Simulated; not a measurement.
# Ligand exchange: C4H4BrN + SiH(CH3)2Br → C5H7N + SiH(CH3)Br2

Species: C4H4BrN `Brc1ccc[nH]1`, singlet; SiH(CH3)2Br, singlet; C5H7N `Cc1ccc[nH]1`, singlet; SiH(CH3)Br2, singlet. The partners trade Br for CH3: C–Br and Si–CH3 bonds give way to C–CH3 and Si–Br.

Shapes, held fixed at every level: PBE0-D4/def2-TZVP. Programs: an electronic-structure code. The zero-point and thermal change to 298 K, harmonic and unscaled (PBE0-D4/def2-TZVP), is +5.0 kJ/mol.

| level | kind | ΔH(298 K) (kJ/mol) | less CCSD(T)/def2-TZVPP | core time (sum over the molecules) |
| --- | --- | --- | --- | --- |
| HF/def2-SVP | Hartree–Fock | -132.5 | -22.4 | – |
| SPW92/def2-TZVPP | LDA | -112.1 | -2.0 | 21 s |
| r2SCAN-D4/def2-TZVPP | meta-GGA | -114.5 | -4.4 | 70 s |
| wB97M-V/def2-TZVPP | range-separated hybrid | -114.5 | -4.4 | 3 min |
| B2PLYP/def2-TZVPP | double hybrid | -112.8 | -2.7 | 93 s |
| CCSD/def2-TZVPP | coupled cluster or CI | -112.8 | -2.7 | – |
| CCSD(T)/def2-TZVPP | coupled cluster or CI | -110.1 | 0.0 | 45 min |

The highest level, CCSD(T)/def2-TZVPP, gives ΔH(298 K) = -110.1 kJ/mol; the levels span -132.5 to -110.1. The column of differences is taken from that level and isn't an error. No measured value is set beside it here. Relativity is left out for Br unless named. Correlated rows may include outer-core shells of Br, which these sets cover unevenly. Core time is wall time times threads, on shared x86 and Arm servers, and rough.

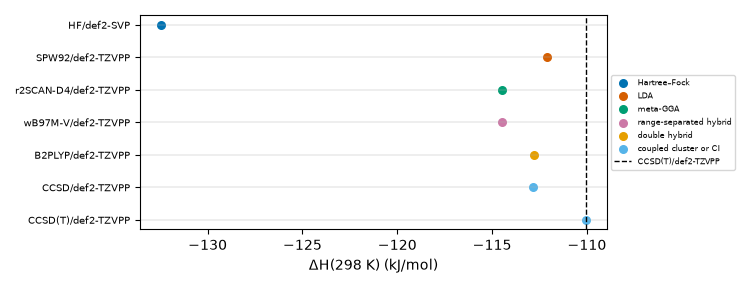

The values of the table, level by level.

Time and hardware: 28 timed runs behind this (inputs of 8 to 13 atoms) took 0.65 s to 5.3 min of wall time each (median 6.5 s), on 4 threads of Intel Xeon 6975P-C or Intel Xeon at 2.6 GHz (where recorded). Of these: r2SCAN-D4/def2-TZVPP single point (4 runs), 2.1 to 8.5 s each; CCSD(T)/def2-TZVPP single point (4 runs), 92 s to 5.3 min each. Each time covers all that its run computed. Some hosts were shared with other jobs. The program was a development build.
